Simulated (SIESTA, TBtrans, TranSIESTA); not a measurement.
## 1 layer of NaF(001) between Mo(100) leads: electron transport, first of a series

How does the conductance change along a series of junctions, the first being 1 layer of NaF(001) between Mo(100) leads? The current runs along the third cell vector; the first and last atoms are layers of the leads.

Program: SIESTA 5.4.2, TranSIESTA 5.4.2 and TBtrans 5.4.2. Level of theory: LDA, numerical atomic orbitals (SZP), PseudoDojo norm-conserving files converted to PSML; Green functions with half-infinite leads, in the first sound run; inputs show where later runs differ. Results are calculated unless marked as measured.

## 1. The starting structure

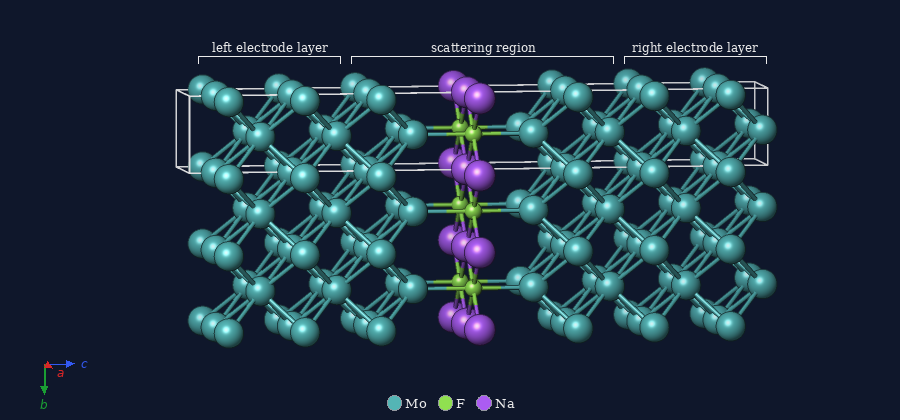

The cell as given, from the side, with the c axis across the page (molybdenum teal, fluorine green, sodium purple). 2×3×1 cells are drawn. Some periodic images of atoms are drawn too.

The cell holds 15 atoms: 13 Mo, 1 F and 1 Na. Its edges and angles: a = 3.160 Å, b = 3.160 Å, c = 23.960 Å, α = 90.0°, β = 90.0°, γ = 90.0°. Regions: left electrode layer, 4 atoms (4 Mo); scattering region, 7 atoms (5 Mo, 1 F and 1 Na); right electrode layer, 4 atoms (4 Mo). The structure's axis is c.

Structure file:

```xyz
15
Lattice="3.1600 0.0000 0.0000 0.0000 3.1600 0.0000 0.0000 0.0000 23.9600" Properties=species:S:1:pos:R:3 pbc="T T T"
Mo    0.0000    0.0000    0.7900
Mo    1.5800    1.5800    2.3700
Mo    0.0000    0.0000    3.9500
Mo    1.5800    1.5800    5.5300
Mo    0.0000    0.0000    7.1100
Mo    1.5800    1.5800    8.6900
F     1.5800    1.5800   11.1900
Na    0.0000    0.0000   11.1900
Mo    1.5800    1.5800   13.6900
Mo    0.0000    0.0000   15.2700
Mo    1.5800    1.5800   16.8500
Mo    0.0000    0.0000   18.4300
Mo    1.5800    1.5800   20.0100
Mo    0.0000    0.0000   21.5900
Mo    1.5800    1.5800   23.1700
```

## 2. Bulk run of the lead

The half-infinite leads enter through self-energies, which come from the Hamiltonian of one bulk principal layer. This run also gives the lead's Fermi level, to which the junction is matched.

ELEC.fdf

```
SystemLabel ELEC
NumberOfAtoms 4
NumberOfSpecies 3
%block ChemicalSpeciesLabel
  1 42 Mo
  2 9 F
  3 11 Na
%endblock ChemicalSpeciesLabel
LatticeConstant 1.0 Ang
%block LatticeVectors
  3.160000 0.000000 0.000000
  0.000000 3.160000 0.000000
  0.000000 0.000000 6.320000
%endblock LatticeVectors
AtomicCoordinatesFormat Ang
%block AtomicCoordinatesAndAtomicSpecies
  0.000000 0.000000 0.790000 1
  1.580000 1.580000 2.370000 1
  0.000000 0.000000 3.950000 1
  1.580000 1.580000 5.530000 1
%endblock AtomicCoordinatesAndAtomicSpecies
XC.Functional LDA
XC.Authors PW92
PAO.BasisSize SZP
PAO.EnergyShift 0.01 Ry
PAO.SplitNorm 0.15
Mesh.Cutoff 300 Ry
ElectronicTemperature 300 K
Spin non-polarized
MaxSCFIterations 200
SCF.MustConverge true
SCF.DM.Tolerance 0.0001
SCF.H.Tolerance 0.001 eV
SCF.Mixer.Method Pulay
SCF.Mixer.Weight 0.05
SCF.Mixer.History 10
WriteMullikenPop 1
%block kgrid.MonkhorstPack
  8 0 0 0.0
  0 8 0 0.0
  0 0 16 0.0
%endblock kgrid.MonkhorstPack
Diag.ParallelOverK true
TS.HS.Save true
TS.DE.Save true
```

Command:

```bash
$ OMP_NUM_THREADS=1 mpirun -n 4 siesta ELEC.fdf > s0.lead.out
```

What it wrote:

```text
[set-up: chosen lines alone; mixer, timer, moment and ruler lines and repeats of a warning are left out throughout]
                           *  WELCOME TO SIESTA  *
reinit: Reading from file ELEC.fdf
reinit: System Label: ELEC
Semicore shell(s) with  8 electrons included in the valence for Mo
Semicore shell(s) with  8 electrons included in the valence for Na
%block PAO.Basis                 # Define Basis set
# WARNING: This information might be incomplete!
Mo                    5                    # Species label, number of l-shells
 n=4   0   1                         # n, l, Nzeta
   2.931
   1.000
 n=5   0   1                         # n, l, Nzeta
   7.672
   1.000
 n=4   1   1                         # n, l, Nzeta
   3.353
   1.000
 n=5   1   1                         # n, l, Nzeta
   7.672
   1.000
 n=4   2   1                         # n, l, Nzeta
   5.681
   1.000
F                     2                    # Species label, number of l-shells
 n=2   0   1                         # n, l, Nzeta
   3.234
   1.000
 n=2   1   1 P   1                   # n, l, Nzeta, Polarization, NzetaPol
   3.921
   1.000
Na                    4                    # Species label, number of l-shells
 n=2   0   1                         # n, l, Nzeta
   2.620
   1.000
 n=3   0   1                         # n, l, Nzeta
   8.738
   1.000
 n=2   1   1                         # n, l, Nzeta
   3.009
   1.000
 n=3   1   1                         # n, l, Nzeta
   8.738
   1.000
%endblock PAO.Basis
siesta: System type = bulk
initatomlists: Number of atoms, orbitals, and projectors:      4    52    72
redata: Spin configuration                          = none
redata: Mesh Cutoff                                 =   300.0000 Ry
redata: Max. number of SCF Iter                     =      200
Total number of electrons:    56.000000
siesta: k-grid: Number of k-points = 552
Attempting to read DM from file... Failed...
InitMesh: MESH = 36 x 36 x 72 = 93312
InitMesh: Mesh cutoff (required, used) =   300.000   358.701 Ry
[...]
iscf     Eharris(eV)        E_KS(eV)     FreeEng(eV)     dDmax    Ef(eV) dHmax(eV)
   scf:    1    -7632.622937    -7652.917118    -7652.922657  0.499446 -1.991985  5.515616
   scf:    2    -7653.548656    -7653.234454    -7653.239730  0.020973 -2.115634  5.135758
   scf:    3    -7656.933456    -7655.480353    -7655.486857  0.248444 -3.682394  0.258220
   scf:    4    -7655.401391    -7655.452146    -7655.459771  0.037354 -3.427068  0.622650
   scf:    5    -7655.498812    -7655.476562    -7655.483527  0.010619 -3.513637  0.345853
   scf:    6    -7655.495094    -7655.487449    -7655.493939  0.013760 -3.623497  0.000566
   scf:    7    -7655.487432    -7655.487441    -7655.493932  0.000314 -3.620648  0.009017
   scf:    8    -7655.487461    -7655.487452    -7655.493939  0.000393 -3.623721  0.000383
mix: Pulay -- inversion failed, > SVD [rank/size] 4 / 7
   scf:    9    -7655.487452    -7655.487452    -7655.493939  0.000012 -3.623613  0.000082
SCF Convergence by DM+H criterion
max |DM_out - DM_in|         :     0.0000124062
max |H_out - H_in|      (eV) :     0.0000817271
SCF cycle converged after 9 iterations
[...]
siesta: E_KS(eV) =            -7655.4875
[...]
Max    0.000000    constrained
[...]
siesta: Final energy (eV):
siesta:  Band Struct. =   -1606.887578
siesta:       Kinetic =    2408.842143
siesta:       Hartree =     965.572586
siesta:         Edftu =       0.000000
siesta:       Eso     =       0.000000
siesta:    Ext. field =       0.000000
siesta:         Exch. =   -1002.154959
siesta:         Corr. =    -111.616288
siesta:     Bulk bias =       0.000000
siesta:   Exch.-corr. =   -1113.771247
siesta:  Ion-electron =   -4788.525332
siesta:       Ion-ion =   -5127.605603
siesta:       Ekinion =       0.000000
siesta: D3 dispersion =       0.000000
siesta:         Total =   -7655.487452
siesta:         Fermi =      -3.623613
[...]
WARNING: BASIS_ENTHALPY and BASIS_HARRIS_ENTHALPY files are deprecated. They will be removed in future releases.
[...]
Mulliken Atomic Populations:
Atom #   charge [q] valence [e]  Species
     1     0.000000   14.000000  Mo
     2    -0.000000   14.000000  Mo
     3     0.000000   14.000000  Mo
     4    -0.000000   14.000000  Mo
--------------------
 Total     0.000000
[...]
Job completed
Job completed
```

The job ended after 11 s (4 MPI ranks of Arm Neoverse V1, shared host; peak memory 0.73 GiB).

Numbers from this step:

* free energy: -7655.4939 eV
* Fermi energy: -3.624 eV
* orbitals: 52
* largest coupling past the next principal layer: 0 eV

SIESTA lists orbital radii in bohr. The longest on the lead's atoms, 7.67 bohr, is 4.06 Å, so two such orbitals overlap up to 8.12 Å; the nearest atoms of layers two apart are 8.21 Å apart. The projectors of the pseudopotentials let the Hamiltonian reach a little farther than the overlap.

The open system couples each principal layer to its neighbours alone. The stored Hamiltonian has no element past the next layer.

(Continued in part 2 of 5.)

[Logs are printed without paths, hosts, clocks, repeated set-up lines and the standing remarks that a program may print on its own settings, such as how far it seeks lower states.]

[Hosts, paths, dates, database ids (printed as entryN), source tags and the programs' standing remarks are cut or masked in the printed files.]

[The hand estimate by Mott's formula is printed only where it lies within 25 % of the full integral.]
